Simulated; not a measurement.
# States of Sb on Ag(100)

Sb on a (100) slab of Ag, 5 metal layers, one Sb atom per 2 × 2 cell, on a bridge between two metal atoms. Computed with PBE (a plane-wave cutoff of 420 eV and 6 × 6 × 1 k-points). Curves are smoothed (Gaussian, σ = 0.15 eV).

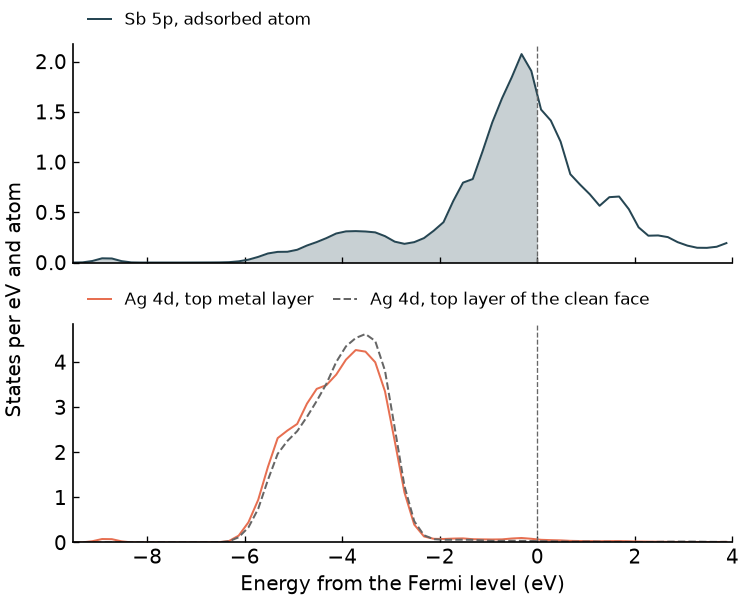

The filled Sb 5p states hold 3.4 electrons and peak at −0.3 eV. Counted from −7.7 eV up, the filled Ag 4d states of the top metal layer are centred at −4.1 eV, much as without Sb. The work function is 4.68 eV, against 4.20 eV for the clean face.

Spin–orbit coupling is left out; with Sb it would split and shift some states.

Wall times of the underlying runs (PBE, cutoff 420 eV), all on 1 × NVIDIA GB200 with 8 threads of Arm Neoverse V2, shared host:

| run | formula | atoms | k-mesh | wall time |
| --- | --- | --- | --- | --- |
| relaxation of atoms and DOS | Ag | 5 | 14×14×1 | 3.2 s |
| SCF, states at listed k-points and DOS | Ag20Sb | 21 | 6×6×1 | 8.7 s |
